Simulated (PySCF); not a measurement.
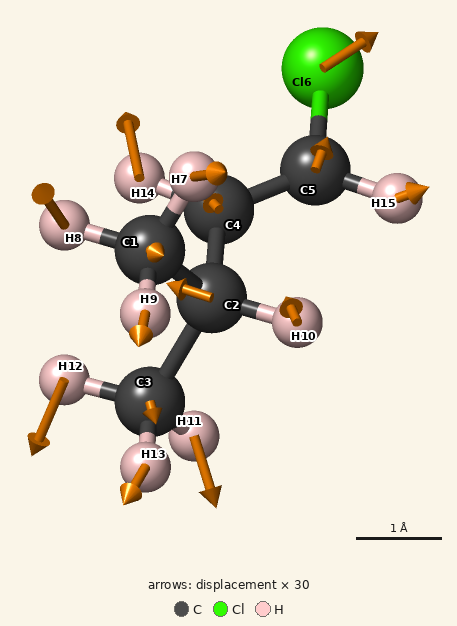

This is a relaxation of C5H9Cl. The starting structure is drawn; orange arrows show the displacements, magnified 30 times. The two geometries are superimposed by the best rigid fit.

The picture is a ball-and-stick view, seen from a free direction.

The start comes from GFN2-xTB.

Computed with PySCF, PBE0-D3(BJ)/def2-SVP geometry optimisation, gas phase. 

Q: Which element moves most?

A: Hydrogen: up to 0.044 Å, against 0.029 Å for chlorine.

Q: Describe the change and its energy.

A: The atom that moves furthest after the best rigid fit is H14 (0.044 Å). Largest moves by element: H 0.044 Å, Cl 0.029 Å, C 0.020 Å. Among the contacts that change: C4–H14 1.081 → 1.097 Å, C5–H15 1.079 → 1.094 Å, C1–H7 1.087 → 1.100 Å, C4–C5 1.320 → 1.332 Å. Over 4 geometry steps the energy falls by 0.99 kcal/mol. The largest force component goes from 0.64 to 0.0072 eV/Å. The run took roughly 40 core-seconds on a shared host.
